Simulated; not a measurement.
# CrTe2 monolayer (2H): phonons and vibrational spectra, part 2 of 3

How does CrTe2 monolayer (2H) vibrate, and is this structure a minimum?

DFT PBE, scalar-relativistic, plane waves, PAW.

So far. Step 4 (Relaxing to small forces for the phonons): The largest force component left is 0.23 meV/Å, within the tolerances set.

## (5) Linear response at the zone centre

The zone centre comes first: it holds the modes that light can see, as far as symmetry allows. The response to a homogeneous field gives the Born charges and the dielectric tensor, and its change with displacement the Raman tensors.

input.yaml

```yaml
crystal:
  lattice:
    - [3.4816133192, 0.0, 0.0]
    - [-1.7408066596, 3.0151655806, 0.0]
    - [0.0, 0.0, 31.0]
  atoms:
    - { symbol: Cr, position: [0.3333333333, 0.6666666667, 0.3225806452] }
    - { symbol: Te, position: [0.6666666667, 0.3333333333, 0.3776519681] }
    - { symbol: Te, position: [0.6666666667, 0.3333333333, 0.2675093223] }
  periodic: [true, true, false]
kpoints:
  mp_grid: { grid: [12, 12, 1] }
hamiltonian:
  xc: pbe
scf:
  occupations: { method: fixed }
output:
  eigenvalues: true
phonons:
  method: dfpt
  dielectric: true
  raman: true
```

Run with:

```console
> dft run input.yaml --threads 8 --pin off --max-ram 14336MiB --backend cpu --events-out ev --progress --plain --runs-dir out
```

Numbers of over 12 decimals in the logs are rounded to 6 here.

What it wrote:

```text
Warning: phonons.dielectric: true without phonons.rigid_motions: the static dielectric tensor ε⁰ will be withheld (ε∞, Z* and the rows of modes are given); for a crystal or a slab, whose only rigid motions are the translations, set phonons.rigid_motions: translations
Warning: crystal.symmetry: narrowed to the stabiliser of the run's FFT grids — unitary ops 12 → 6. A phonons.method: dfpt run fills in the rows of the dynamical matrix that it does not solve by its symmetry operations, which is exact only for operations that map its FFT grids onto themselves: filled in by any other, the frequencies could depend on the order in which like atoms are typed, or, by more than the grids' own error, on where the crystal sits among the grids' points. Excluded: 6 operations. The run can therefore solve more perturbations, solve them on more k-points, or both, and cost more. [rest of the remark cut]
[...]
Crystal: 3 atoms, lattice volume = 325.427 Å³
Basis set: ecut = 420 eV, 6337 PW (Γ), exchange–correlation on 48×48×432 points (8 copies of the dense FFT grid, shifted against one another)
Bands: 28, of which v1, the nominal top of the filled ones, is band 23 counted from 1 (22 counted from 0)
Symmetry: 12 space group operations
k-points: 43 of 144 (irreducible under 2 space group operations, time reversal used)
[...]
SCF iter   1: F=—  HF=-17337.892980 eV  |F-HF|=—  |Δ(HF+E_count)|=         —  Δρ=1.68e-3  dr2=6.20e-3  ethr=1.77e-3  ⟨swp⟩=7.5  Hψ=5687  notcnv=0  defer=124
[...]
SCF iter  10: F=-17337.893548 eV  HF=-17337.893548 eV  |F-HF|=8.73e-11  |Δ(HF+E_count)|=   1.91e-9  Δρ=7.18e-8  dr2=9.93e-12  ethr=1.00e-12  ⟨swp⟩=27.7  Hψ=12421  notcnv=0
SCF 1 converged in 10 iterations: F = -17337.893548 eV  dr2 = 9.93e-12
[...]
DFPT response loops at Γ: preconditioner auto → none (the input reference at scf.mixing.eps_inf says where Resta's filter doesn't serve); β = 0.50; Broyden in place of MSR1
── the response to a field inside a basis, on 16×16×2 k-points: an SCF that follows is theirs, and a resumed run solves both again ──
Bands: 24, of which v1, the nominal top of the filled ones, is band 23 counted from 1 (22 counted from 0)
k-points: 136
[...]
Eigensolver: Dense (136 Hₖ)
SCF iter   1: F=—  HF=-17337.880464 eV  |F-HF|=—  |Δ(HF+E_count)|=         —  Δρ=5.85e-5  dr2=3.69e-6  ethr=1.00e-1
[...]
SCF iter   7: F=-17337.880469 eV  HF=-17337.880469 eV  |F-HF|=2.55e-11  |Δ(HF+E_count)|=  2.40e-10  Δρ=1.30e-7  dr2=8.81e-11  ethr=1.00e-12
SCF 1 converged in 7 iterations: F = -17337.880469 eV  dr2 = 8.81e-11
[...]
SCF converged after 10 iterations
Free energy (F): -17337.893548 eV
[...]
Internal energy: -17337.893548 eV  (E = F + TS)
E sigma→0 (E₀):  -17337.893548 eV
Fermi energy:    -4.818689 eV
[...]
--- Band table (eV; the first three rows and the last of 43) ---
  k-point 0: bands = [... 19 lower, -6.0494, -5.4590, -5.4590, -5.0758, -1.7224 (-1.7224°), -1.7224 (-1.7224°), -1.7175, -1.7175, ... 1 higher]
  k-point 1: bands = [... 19 lower, -6.0071, -5.5494, -5.4780, -5.0846, -2.3068, -2.2448, -1.9534, -1.7394, ... 1 higher]
  k-point 2: bands = [... 19 lower, -5.8875, -5.7846, -5.6639, -5.1471, -3.2212, -3.0296, -2.4948, -1.7833, ... 1 higher]
  k-point 42: bands = [... 19 lower, -7.6279, -7.4882, -5.9871, -5.0291, -4.0429, -3.7972, -3.3803, -2.1272, ... 1 higher]
  ° read free of the cell's end (the report's vacuum.weakly_bound_levels)
--- Phonons (Γ-DFPT): 6 representative perturbations + reference, on 43 of 144 k-points (Σ response iterations 30) ---
  ASR residual: 3.772e-5 → 0.000e0 eV/Å²; symmetrization residual: 5.458e-5 eV/Å²
  The last average, over the group as it would stand without the narrowing to the FFT grids, took up to 2.636e-6 eV/Å² of the zone centre's force constants
  ASR residual per site (eV/Å²): 3.77e-5 2.16e-5 2.69e-5
  Γ frequencies (cm⁻¹): 0.00 0.00 0.00 102.94 102.94 161.30 262.82 262.82 330.60
  ε∞ (high-frequency dielectric tensor):
        7.017300     0.000000    -0.000000
        0.000000     7.017300     0.000000
       -0.000000     0.000000     1.199413
  α∞ (the layer's polarisability for a field applied outside it; Å, Gaussian; ε∞ is over the cell's 31.000 Å):
       14.844088     0.000000    -0.000000
        0.000000    14.844088     0.000000
       -0.000000     0.000000     0.491932
  ε⁰ (static dielectric tensor): not given — the deck does not say what the cell's rigid motions are, and on a molecule in a box or a wire the rigid rotations would enter the sum over the modes at Γ. For a crystal or a slab, whose only rigid motions are the translations, set phonons.rigid_motions: translations.
  Born effective charges Z* (e; rows j = field, columns β = displacement):
    site 0:
        -4.09833   -0.00000   -0.00000
        -0.00000   -4.09833   -0.00000
         0.00000   -0.00000   -0.14141
    site 1:
         2.04916    0.00000   -0.00000
         0.00000    2.04916    0.00000
        -0.00000    0.00000    0.07070
    site 2:
         2.04916   -0.00000    0.00000
         0.00000    2.04916    0.00000
        -0.00000    0.00000    0.07070
  Z* charge neutrality: 1.396e-3 e pre-enforcement
  solved inside a basis spanned on kpoints, on 16×16×2 k-points transformed towards the longest dipole: ε∞ is read to err by 2.6e-2, Z* by 1.8e-2 e (field_mesh: kpoints solves on kpoints); Z* is corrected for what the basis lacks
  Raman tensors (in the event stream and the table raman_tensors.tsv): an entry may err by 2.6e0 Å², one of the second-order susceptibility by 5.1e0 pm/V (basis, points and sum rule); their sum over the sites missed zero by 2.190e-3 Å² ahead of its enforcement
  optical modes at Γ without the LO–TO term, one row a degenerate level:
      ω (cm⁻¹)  modes    IR ((D/Å)²/amu)  static Raman (Å⁴/amu)  depolarisation
        102.94      2             0.0000                 0.2278           0.750
        161.30      1             0.0000               425.7997           0.118
        262.82      2            17.9420               124.2761           0.750
        330.60      1             0.0107                 0.0000               —
```

The job ended after 4.6 min (8 threads of Intel Xeon 6975P-C (Granite Rapids), shared host; peak memory 3.9 GiB).

In the SCF lines HF is the Harris–Foulkes energy and dr2 the Hartree energy of the density residual, in eV; the loop may stop once dr2 is under the threshold and the program's other checks hold. Hψ counts applications of the Hamiltonian.

Numbers from this step:

```yaml
sum_rule_residual_before_enforcement: 3.77e-5 eV/Å²
miss_of_the_charge_sum_rule: 0.001396 e
estimated_error_of_the_dielectric_tensor: 0.02583
estimated_error_of_the_born_charges: 0.01826 e
point_group: -6m2
highest_optical_mode_at_the_zone_centre_no_lo_to_term: 330.6 cm⁻¹
lowest_optical_zone_centre_mode: 102.9 cm⁻¹
largest_born_charge_third_of_the_trace: -2.779 e
```

Without the LO-TO term. Patterns of degenerate modes are one choice out of their space. The modes at Γ (shares of kinetic energy by element, %):

| mode | frequency (cm⁻¹) | symmetry | Cr % | Te % |
| --- | --- | --- | --- | --- |
| 1 | 0.0 | acoustic | 17 | 83 |
| 2 | 0.0 | acoustic | 17 | 83 |
| 3 | 0.0 | acoustic | 17 | 83 |
| 4 | 102.9 | E'' | 0 | 100 |
| 5 | 102.9 | E'' | 0 | 100 |
| 6 | 161.3 | A1' | 0 | 100 |
| 7 | 262.8 | E' | 83 | 17 |
| 8 | 262.8 | E' | 83 | 17 |
| 9 | 330.6 | A2'' | 83 | 17 |

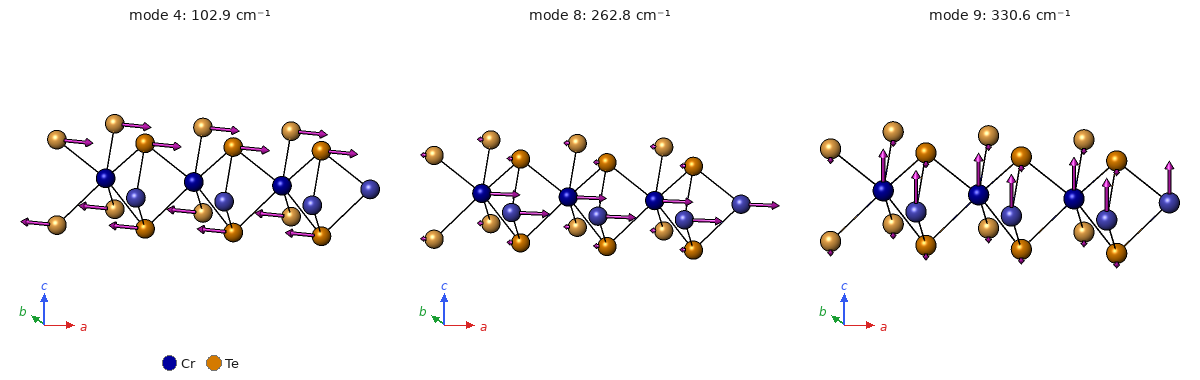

Displacement patterns of modes 4, 8 and 9 at Γ; arrows are exaggerated. 3×1×1 cells are drawn. Some periodic images of atoms are drawn too.

High-frequency dielectric tensor, averaged over the cell of height 31.0 Å or as lengthened by the program, vacuum included. Tensor:

|  | x | y | z |
| --- | --- | --- | --- |
| x | 7.017 | 0 | 0 |
| y | 0 | 7.017 | 0 |
| z | 0 | 0 | 1.199 |

Born charge (rows field, columns displacement) (e), principal values of the symmetric part by kind of site:

| atom | atoms with these values | low | middle | high | mean |
| --- | --- | --- | --- | --- | --- |
| Cr1 | 1 | -4.10 | -4.10 | -0.14 | -2.78 |
| Te2 | 2 | 0.07 | 2.05 | 2.05 | 1.39 |

In full for Cr1:

```
-4.10  0.00  0.00
 0.00 -4.10  0.00
 0.00  0.00 -0.14
```

Transverse modes. Infrared lines, with heights relative to the strongest:

| position (cm⁻¹) | label | relative intensity |
| --- | --- | --- |
| 103 | E'' | 0.0 |
| 161 | A1' | 0.0 |
| 263 | E' | 100 |
| 331 | A2'' | 0.1 |

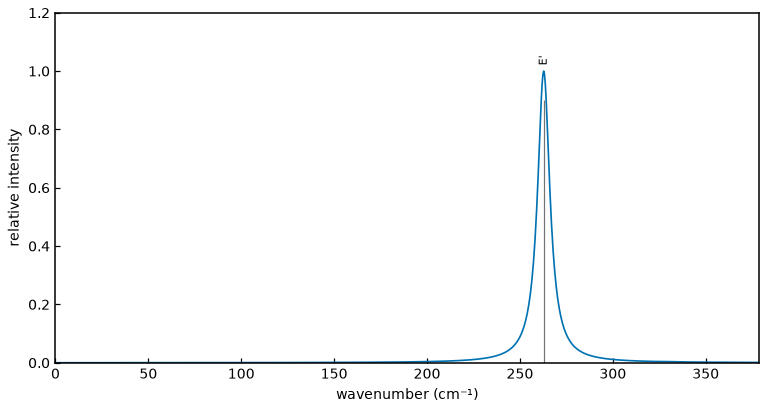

The infrared spectrum, broadened with Lorentzians of width 8 cm⁻¹; bars mark the lines.

Activity x (w_L - w)^4 (n + 1)/w, 532 nm, 300 K; the tensors are static ones, while 532 nm light lies above the computed direct gap, where resonance would change the heights. Raman lines, with heights relative to the strongest:

| position (cm⁻¹) | label | relative intensity |
| --- | --- | --- |
| 103 | E'' | 0.1 |
| 161 | A1' | 100 |
| 263 | E' | 13 |
| 331 | A2'' | 0.0 |

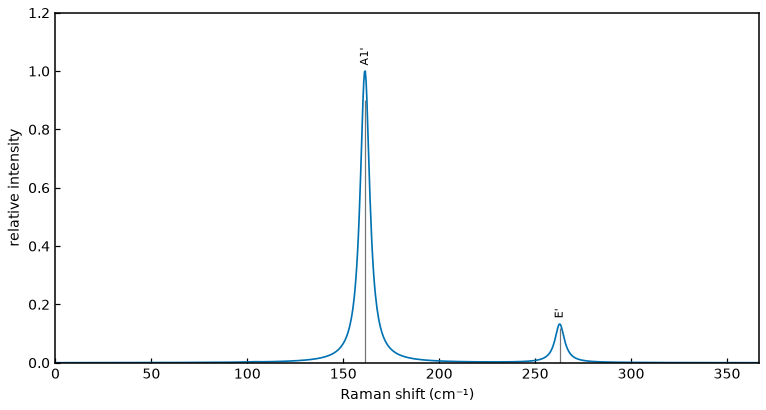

The Raman spectrum, broadened with Lorentzians of width 6 cm⁻¹; bars mark the lines.

Before it was imposed, the acoustic sum rule was missed by 3.8e-5 eV/Å² and the charge sum rule by 0.0014 e. Small misses are needed for a sound result but don't prove that mesh and cutoff are converged. The lowest optical mode is real, 103 cm⁻¹.

(Part 2 of 3 ends here.)

[Logs are printed without paths, hosts, clocks, repeated set-up lines and the standing remarks that a program may print on its own settings, such as how far it seeks lower states.]

[Hosts, paths, dates, database ids (printed as entryN), source tags and the programs' standing remarks are cut or masked in the printed files.]
